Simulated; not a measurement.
# Metal on semiconductor: SiC/ZrN, part 2 of 6

Wanted: barrier heights, local density of states and T(E) for SiC/ZrN. The semiconductor is SiC zinc blende(111), undoped, with its far face capped by hydrogen, and the metal is ZrN rock salt(111), with SiC wurtzite(0001) between them (whole bilayers). After relaxation the nearest pair at the metal is N–Si at 1.75 Å, along the normal. The common net has a side of 3.097 Å, which strains the semiconductor by +0.0 %, the layer between by +0.2 % and the metal by -4.8 %, against typed lattice constants near PBE's. The first steps treat the bulk crystals alone.

PBE DFT, plane waves, PAW files (the session's first sound run).

So far. Step 2 (The strained electrode, electrode SiC zinc blende(111)): Little changed from the start: no atom moved by 0.005 Å and no cell edge by 0.1 %.

## 3. The strained electrode, electrode ZrN rock salt(111)

System of this step: ZrN. The structure is trigonal, space group R-3m (No. 166). The conventional cell has a = 3.097 Å, b = 3.097 Å, c = 8.234 Å, α = 90.00°, β = 90.00°, γ = 120.00°. Zr has 6 N at 2.25 Å nearest. Nearest to N lie 6 Zr at 2.25 Å. Farther neighbours and most contacts between anions are not listed.

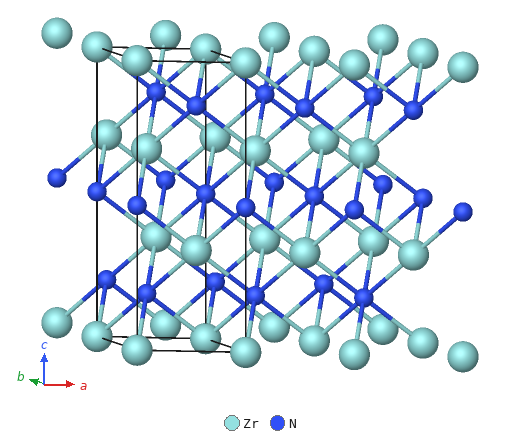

The cell of this step (zirconium light teal, nitrogen blue). Bonds to atoms that aren't drawn are left out. 3×2×1 cells are drawn. Some periodic images of atoms are drawn too.

The electrode is held to the junction's net and relaxed along the normal; its spacing is used for the ideal lead layers.

input.yaml reads:

```yaml
crystal:
  lattice:
    - [3.097, 0.0, 0.0]
    - [-1.5485, 2.6820806755, 0.0]
    - [0.0, 0.0, 8.2343885018]
  atoms:
    - { symbol: Zr, position: [0.0, 0.0, 0.0] }
    - { symbol: "N", position: [0.3333333333, 0.6666666667, 0.1666666667] }
    - { symbol: Zr, position: [0.6666666667, 0.3333333333, 0.3333333333] }
    - { symbol: "N", position: [0.0, 0.0, 0.5] }
    - { symbol: Zr, position: [0.3333333333, 0.6666666667, 0.6666666667] }
    - { symbol: "N", position: [0.6666666667, 0.3333333333, 0.8333333333] }
kpoints:
  mp_grid: { grid: [12, 12, 4] }
scf:
  occupations: { method: fermi_dirac, width: 0.1 }
  max_iter: 150
hamiltonian:
  xc: pbe
relax:
  f_tol: 0.01
  max_steps: 40
  cell: { fix: [a, b, angles] }
```

The run is started by

```bash
> dft run input.yaml --threads 4 --pin off --max-ram 16384MiB --backend cpu --events-out ev --progress --plain --runs-dir out
```

Numbers of over 12 decimals in the logs are rounded to 6 here.

What it wrote:

```text
[...]
Crystal: 6 atoms, lattice volume = 68.398 Å³
Basis set: ecut = 420 eV, 1359 PW (Γ), exchange–correlation on 48×48×120 points (8 copies of the dense FFT grid, shifted against one another)
Bands: 32, of which v1, the nominal top of the filled ones, is band 26 counted from 1 (25 counted from 0)
Symmetry: 36 space group operations
[...]
k-points: 69 of 576
[...]
SCF iter   1: F=—  HF=-13713.484180 eV  |F-HF|=—  |Δ(HF+E_count)|=         —  Δρ=2.16e-3  dr2=2.90e-3  ethr=1.77e-3  ⟨swp⟩=4.7  Hψ=8610  notcnv=0
[...]
SCF iter   6: F=-13713.482065 eV  HF=-13713.482065 eV  |F-HF|=2.47e-9  |Δ(HF+E_count)|=  7.51e-10  Δρ=3.72e-6  dr2=5.88e-9  ethr=1.96e-10  ⟨swp⟩=4.0  Hψ=6940  notcnv=0
SCF 1 converged in 6 iterations: F = -13713.482065 eV  dr2 = 5.88e-9
[...]
relax step   1: F+E_penalty+E_count = -13713.48206537 eV  Δ(F+E_penalty+E_count) = +0.000e0 eV  max|allowed force component| = 1.794e-27 eV/Å  Δτ_max = 0.0000 Å  P = +17.549 GPa  Ω = 68.398 Å³  fix = [a, b, alpha, beta, gamma]  reactions: a +25.151, b +25.151 GPa  (6 SCF iters, dr2 threshold 1.00e-7 eV, accepted)
Crystal: 6 atoms, lattice volume = 68.960 Å³
[...]
SCF iter   5: F=-13713.481578 eV  HF=-13713.481578 eV  |F-HF|=3.00e-9  |Δ(HF+E_count)|=   3.73e-8  Δρ=5.45e-6  dr2=1.48e-8  ethr=1.18e-9  ⟨swp⟩=4.0  Hψ=6645  notcnv=0
SCF 2 converged in 5 iterations: F = -13713.481578 eV  dr2 = 1.48e-8
relax step   2: F+E_penalty+E_count = -13713.48157816 eV  Δ(F+E_penalty+E_count) = +4.872e-4 eV  max|allowed force component| = 2.725e-27 eV/Å  Δτ_max = 0.0000 Å  P = +14.947 GPa  Ω = 68.960 Å³  energy of the carried Pulay correction = -1.312e-3 eV  fix = [a, b, alpha, beta, gamma]  reactions: a +23.347, b +23.347 GPa  (5 SCF iters, dr2 threshold 6.00e-7 eV, accepted)
Crystal: 6 atoms, lattice volume = 68.712 Å³
[...]
SCF iter   4: F=-13713.483606 eV  HF=-13713.483606 eV  |F-HF|=1.03e-8  |Δ(HF+E_count)|=   2.51e-6  Δρ=1.54e-5  dr2=1.24e-7  ethr=1.18e-9  ⟨swp⟩=2.9  Hψ=8954  notcnv=0
SCF 3 converged in 4 iterations: F = -13713.483606 eV  dr2 = 1.24e-7
relax step   3: F+E_penalty+E_count = -13713.48360564 eV  Δ(F+E_penalty+E_count) = -2.027e-3 eV  max|allowed force component| = 1.503e-25 eV/Å  Δτ_max = 0.0000 Å  P = +16.082 GPa  Ω = 68.712 Å³  energy of the carried Pulay correction = -7.342e-4 eV  fix = [a, b, alpha, beta, gamma]  reactions: a +24.131, b +24.131 GPa  (4 SCF iters, dr2 threshold 6.00e-7 eV, accepted)
[...]
SCF iter   5: F=-13713.484446 eV  HF=-13713.484446 eV  |F-HF|=0.00e0  |Δ(HF+E_count)|=  1.73e-10  Δρ=1.30e-7  dr2=3.25e-12  ethr=1.00e-12  ⟨swp⟩=3.0  Hψ=9615  notcnv=0
SCF 4 converged in 5 iterations: F = -13713.484446 eV  dr2 = 3.25e-12
relax step   4: F+E_penalty+E_count = -13713.48444597 eV  Δ(F+E_penalty+E_count) = -8.403e-4 eV  max|allowed force component| = 2.497e-28 eV/Å  Δτ_max = 0.0000 Å  P = +16.098 GPa  Ω = 68.712 Å³  fix = [a, b, alpha, beta, gamma]  reactions: a +24.139, b +24.139 GPa  stress off target by 1.54e-2 GPa on what of the cell is left free  SCF on the basis re-selected at this cell (its energy is not comparable with the rows above)  (5 SCF iters)
basis re-selected at this cell: Δ(F+E_penalty+E_count) = -8.403e-4 eV, ΔP = +0.016 GPa vs the last step (what re-selecting the basis moved, of the pressure what is left beyond the Pulay correction that the steps carried, after the strain that the cell walked since its last selection, with what the two solves' SCF thresholds leave and, on support functions, any second-order correction that the steps lacked; it is no m [...]
SCF converged after 5 iterations
Free energy (F): -13713.484446 eV
[...]
Internal energy: -13713.427587 eV  (E = F + TS)
E sigma→0 (E₀):  -13713.456016 eV
Entropy (-TS):   -0.056859 eV (-9.477 meV/atom)
Fermi energy:    18.584421 eV
[...]
--- Stress (GPa, compression-positive) ---
       24.139230      -0.000000       0.000000
       -0.000000      24.139230       0.000000
        0.000000       0.000000       0.015448
  P = ⅓ Tr σ = 16.0980 GPa (160.980 kbar)
--- Relaxed structure (3 steps of the walk, 3 accepted, 1 SCFs on fresh bases) ---
[...]
cell:  # Å, volume = 68.7118 Å³
    - [3.097000, 0, 0]
    - [-1.548500, 2.682081, 0]
    - [0, 0, 8.272144]
  atoms:
    - { symbol: Zr, position: [0, 0, 0] }
    - { symbol: N, position: [0.333333, 0.666667, 0.166667] }
    - { symbol: Zr, position: [0.666667, 0.333333, 0.333333] }
    - { symbol: N, position: [0, 0, 0.5] }
    - { symbol: Zr, position: [0.333333, 0.666667, 0.666667] }
    - { symbol: N, position: [0.666667, 0.333333, 0.833333] }
```

Wall time 5.7 s (4 threads of Arm Neoverse V2, shared host); peak memory 0.46 GiB; 21 s of CPU time.

This run has no spin polarisation although its electron count is odd.

The steps of the relaxation:

| step | energy less that of the first step (eV) | largest force component (eV/Å) | pressure (GPa) | volume (Å³) |
| --- | --- | --- | --- | --- |
| 1 | 0.0000 | 0.0000 | 17.55 | 68.40 |
| 2 | 0.0005 | 0.0000 | 14.95 | 68.96 |
| 3 | -0.0015 | 0.0000 | 16.08 | 68.71 |
| 4* | -0.0024 | 0.0000 | 16.10 | 68.71 |

Relaxation steps marked * repeat the geometry before them on a plane-wave basis chosen anew for their cell, so energy and pressure can jump there.

Forces are held to the 36 operations that the run works with; a distortion that breaks them can't arise in this run.

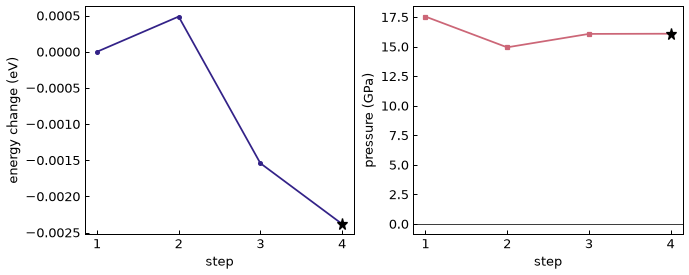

Energy and pressure along the relaxation. Stars mark steps on a basis chosen anew.

| conventional cell, symmetrised | before | after | change |
| --- | --- | --- | --- |
| a (Å) | 3.097 | 3.097 | -0.0 % |
| b (Å) | 3.097 | 3.097 | -0.0 % |
| c (Å) | 8.234 | 8.272 | +0.5 % |
| volume (Å³/atom) | 11.40 | 11.45 | +0.5 % |

Final coordinates:

```xyz
6
Lattice="3.0970 0.0000 0.0000 -1.5485 2.6821 0.0000 0.0000 0.0000 8.2721" Properties=species:S:1:pos:R:3 pbc="T T T"
Zr    0.0000    0.0000    0.0000
N     0.0000    1.7881    1.3787
Zr    1.5485    0.8940    2.7574
N     0.0000    0.0000    4.1361
Zr    0.0000    1.7881    5.5148
N     1.5485    0.8940    6.8935
```

This step gave:

| Quantity | Value |
| --- | --- |
| free energy | -13713.4844 eV |
| Fermi energy | 18.58 eV |
| pressure | 16.10 GPa |

[end of part 2 of 6]

[Logs are printed without paths, hosts, clocks, repeated set-up lines and the standing remarks that a program may print on its own settings, such as how far it seeks lower states.]

[Hosts, paths, dates, database ids (printed as entryN), source tags and the programs' standing remarks are cut or masked in the printed files.]
